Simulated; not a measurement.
# Layer-resolved density of states of 2H-VSe₂ under 2H-WSSe

The density of states of 2H-VSe₂ under 2H-WSSe, projected onto the atoms of each layer (PBE+U-D3(BJ), 18 × 18 k-points in the plane). Symbols along the top name the layers, the dashed line is the Fermi level. The brightest or darkest 1 % of values share one colour.

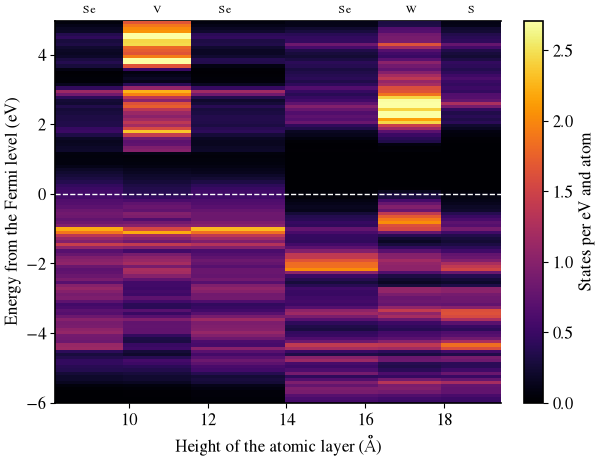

Within 1 eV of the Fermi level the W layer at 17.2 Å has the most states, 0.57 per eV and atom, and the Se layer at 15.5 Å the fewest, 0.12. Spin–orbit coupling is left out. Both sheets share one cell in the plane, so at least one of them is strained.

Values given without a source come from calculations.

Measured cost: 14 min on 4 threads of Arm Neoverse V1, shared host (SCF, bands and DOS, PBE+U-D3(BJ), spin-polarised, VWSe3S, 6 atoms, k-mesh 18×18×1, cutoff 420 eV).
